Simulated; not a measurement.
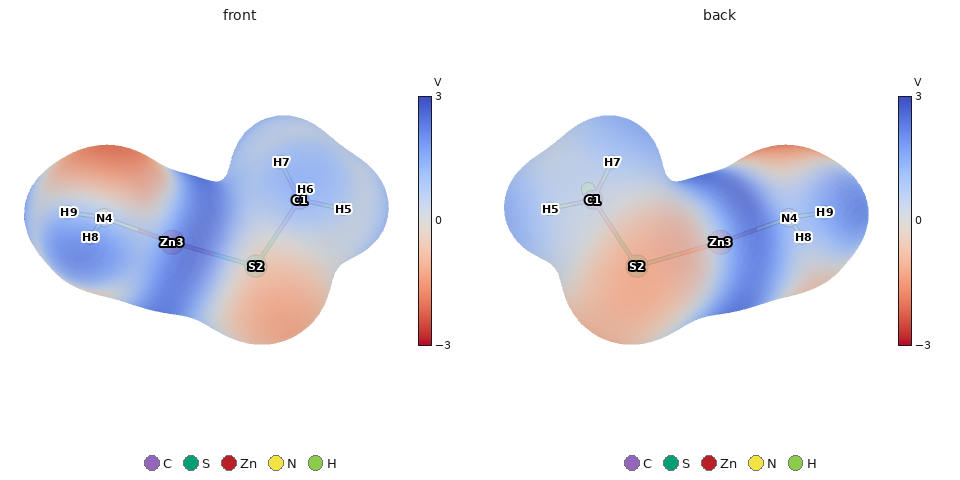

Figure. CH5NSZn (SMILES C[S][Zn][NH2]). The electrostatic potential painted on the density surface at 0.004 e/bohr³, seen from the front and from behind; red is negative and blue positive.

Geometry: PBE0-D4/def2-TZVP.

The calculation used an electronic-structure code, RKS PBE0-D4/def2-TZVPP.

```xyz
9

C     0.5252    1.6218   -1.1626
S     1.4291    0.0555   -0.9226
Zn    0.1479   -1.0212    0.4325
N    -1.0019   -1.8408    1.5734
H     1.1258    2.2222   -1.8462
H     0.4131    2.1708   -0.2289
H    -0.4522    1.4589   -1.6143
H    -0.6951   -2.0059    2.5211
H    -1.4918   -2.6613    1.2476
```

Q: Where is the surface potential most negative and most positive?

A: The most negative region (about −1.9 V, or −44 kcal/mol for a unit charge) lies over N4, the most positive (about +2.4 V, or +55 kcal/mol for a unit charge) over Zn3. N4 is a likely acceptor of a hydrogen bond.

Cost: a run of the PBE0-D4/def2-TZVPP single point behind this (9 atoms in its input) needed 3.1 s of wall time on 4 threads of Arm Neoverse V1. The host was shared with other jobs. The program was a development build.
